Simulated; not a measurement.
# CdSe monolayer: modes against biaxial strain in the plane of the sheet, part 3 of 3

Wanted: the shifts of the zone-centre modes of CdSe monolayer with strain.

DFT PBEsol, scalar-relativistic, plane waves, PAW; PAW set soft_1.

So far, highest optical mode at the zone centre (no LO-TO term) (cm⁻¹): step 4 (zone-centre response at rest) 213; step 6 (strain 5 %) 163.

## 7. A member of the series: biaxial strain of -3 % in the plane of the sheet (continued)

Step by step:

```
step  energy less that of the first step (eV)  largest force component (eV/Å)
   1                                   0.0000                          0.0856
   2                                  -0.0024                          0.0479
   3                                  -0.0033                          0.0093
   4                                  -0.0033                          0.0013
   5                                  -0.0033                          0.0001
```

The run keeps the 6 symmetry operations that it works with, so distortions that break them were not tested.

The atoms that moved most (Å):

```
atom     dx     dy      dz  length
 Cd1  0.000  0.000   0.036   0.036
 Se2  0.000  0.000  -0.036   0.036
```

Final coordinates:

```cif
data_structure
_symmetry_space_group_name_H-M 'P 1'
_symmetry_Int_Tables_number 1
_cell_length_a 4.2306
_cell_length_b 4.2306
_cell_length_c 24.4000
_cell_angle_alpha 90.000
_cell_angle_beta 90.000
_cell_angle_gamma 120.000
_cell_volume 378.20
loop_
_atom_site_label
_atom_site_type_symbol
_atom_site_fract_x
_atom_site_fract_y
_atom_site_fract_z
_atom_site_occupancy
Cd1 Cd 0.33333 0.66667 0.42072 1
Se2 Se 0.66667 0.33333 0.39895 1
```

Numbers from this step:

| Quantity | Value |
| --- | --- |
| gap on the k-mesh | 1.504 eV |
| area per atom | 7.75 Å² |

The largest force component left is 0.053 meV/Å.

## 8. Modes of this member: biaxial strain of -3 % in the plane of the sheet

The zone-centre modes follow for biaxial strain of -3 % in the plane of the sheet.

input.yaml reads:

```yaml
crystal:
  lattice:
    - [4.2306131057, 0.0, 0.0]
    - [-2.1153065528, 3.6638184231, 0.0]
    - [0.0, 0.0, 24.4]
  atoms:
    - { symbol: Cd, position: [0.3333333333, 0.6666666667, 0.4207194765] }
    - { symbol: Se, position: [0.6666666667, 0.3333333333, 0.3989526547] }
  periodic: [true, true, false]
kpoints:
  mp_grid: { grid: [9, 9, 1] }
hamiltonian:
  xc: pbesol
  pseudopotentials: { kind: paw, paw: { folder: soft_1 }, xc_functional: pbe }
scf:
  occupations: { method: fixed }
output:
  eigenvalues: true
phonons:
  method: dfpt
```

Launch:

```
> dft run input.yaml --threads 4 --pin off --max-ram 16384MiB --backend cpu --events-out ev --progress --plain --runs-dir out
```

Numbers of over 12 decimals in the logs are rounded to 6 here.

The log of the run:

```text
[...]
Crystal: 2 atoms, lattice volume = 378.205 Å³
Basis set: ecut = 420 eV, 7335 PW (Γ), exchange–correlation on 60×60×360 points (8 copies of the dense FFT grid, shifted against one another)
Bands: 22, of which v1, the nominal top of the filled ones, is band 18 counted from 1 (17 counted from 0)
Symmetry: 6 space group operations
k-points: 25 of 81 (irreducible under 2 space group operations, time reversal used)
[...]
k-point 2: bands = [... 14 lower, -12.7661, -7.6750, -6.6356, -5.9897, -2.5041, -0.8762 (-0.8764°), 0.1777, 0.5848]
  k-point 24: bands = [... 14 lower, -12.6042, -8.8880, -7.2317, -6.1624, -1.9663, 0.0736 (0.0736°), 0.4758, 1.2365]
  ° read free of the cell's end (the report's vacuum.weakly_bound_levels)
[...]
ASR residual: 5.359e-5 → 0.000e0 eV/Å²; symmetrization residual: 1.507e-5 eV/Å²
  ASR residual per site (eV/Å²): 5.36e-5 3.24e-5
  Γ frequencies (cm⁻¹): 0.00 0.00 0.00 90.35 227.71 227.71
[...]
[key lines of the parts left out:]
SCF converged after 11 iterations
Free energy (F): -13608.795156 eV
Fermi energy:    -5.358946 eV
```

It took 35 s on 4 threads of Arm Neoverse V1, shared host; peak memory 1.2 GiB; 2.2 min of CPU time.

This step gave:

```
sum-rule residual before enforcement                    : 5.36e-5 eV/Å²
highest optical mode at the zone centre (no LO-TO term) : 227.7 cm⁻¹
lowest optical zone-centre mode                         : 90.35 cm⁻¹
```

Without the LO-TO term. Patterns of degenerate modes are one choice out of their space. Modes at Γ, with each element's share of the kinetic energy:

```
mode  frequency (cm⁻¹)  symmetry  Cd %  Se %
   1               0.0  acoustic    59    41
   2               0.0  acoustic    59    41
   3               0.0  acoustic    59    41
   4              90.3        A1    41    59
   5             227.7         E    41    59
   6             227.7         E    41    59
```

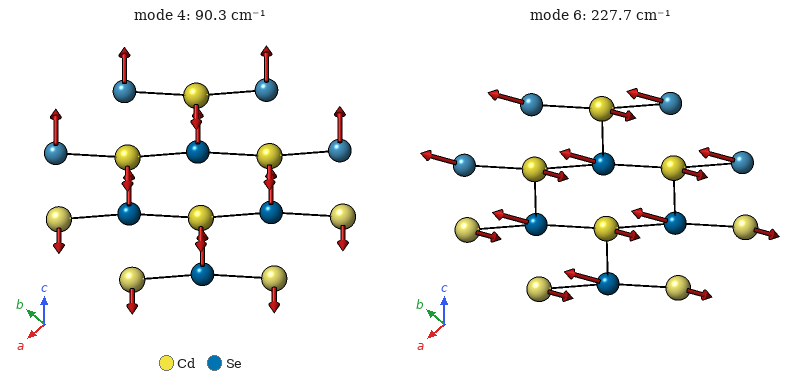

Displacement patterns of modes 4 and 6 at Γ; arrows are exaggerated. 2×2×1 cells are drawn. Some periodic images of atoms are drawn too.

The lowest optical mode is real, 90.3 cm⁻¹, and the highest lies at 227.7 cm⁻¹.

For the highest optical mode at the zone centre (no LO-TO term), step 4 gave 213 cm⁻¹; this run, with strain -3 %, gives 228 cm⁻¹ (+7 %).

## 9. All members side by side

The members are set side by side, also those not shown above.

Energies are extrapolated to zero smearing, and E0 is that at rest; the cell is clamped and the atoms are relaxed. State of the crystal along the series:

```
strain (%)  E - E0 (meV/atom)  gap on mesh (eV)
        -3              23.25             1.504
        -2              10.34             1.429
        -1              2.577             1.343
         0                  0             1.247
         1               2.59             1.146
         2               10.3            0.9657
         3              23.69            0.8425
         4               42.6            0.7233
         5              66.42            0.6082
```

Optical modes are counted from below at rest and tracked from member to member by their patterns, and modes that stay within 0.3 cm⁻¹ of each other stand once; labels, where given, are those at rest; the cell is clamped and the atoms are relaxed. Optical modes along the series:

```
strain (%)  optical mode 1 A1 (cm⁻¹)  optical mode 2 E (cm⁻¹)
        -3                     90.35                    227.7
        -2                      79.1                    223.6
        -1                     67.02                    218.5
         0                     52.43                    212.7
         1                     34.84                    205.8
         2                     11.27                    197.6
         3                      27.6                    185.8
         4                     35.93                    174.3
         5                     41.54                    163.1
```

Value and slope at zero strain of a cubic (a lower polynomial where under five rows exist) through the rows within 2 % of rest. Slopes at rest:

```
            mode  frequency (cm⁻¹)  shift per percent of strain (cm⁻¹)
optical mode 2 E             212.7                               -6.27
```

## 10. Summary of results

```
members                                                          : 9
highest optical mode at the zone centre (no LO-TO term), at rest : 212.7 cm⁻¹
optical mode 2 E, shift per percent                              : -6.27 cm⁻¹
```

What this shows: Within 2 % of rest optical mode 2 E bends away from a straight line, so a single slope holds only near rest. These are harmonic frequencies at zero temperature: anharmonic shifts, linewidths and thermal expansion are left out. The starting cell was built on a prototype and not taken from a measurement. The PAW files were made for PBE; the program adapts parts of them to the functional of the run, but their partial waves stay those of PBE, an approximation that was not tested in this session. Only the zone centre was solved, so an instability at another wavevector cannot show here. In a sheet the LO-TO splitting vanishes at the zone centre, so no such term is missing here.

[Logs are printed without paths, hosts, clocks, repeated set-up lines and the standing remarks that a program may print on its own settings, such as how far it seeks lower states.]

[Hosts, paths, dates, database ids (printed as entryN), source tags and the programs' standing remarks are cut or masked in the printed files.]
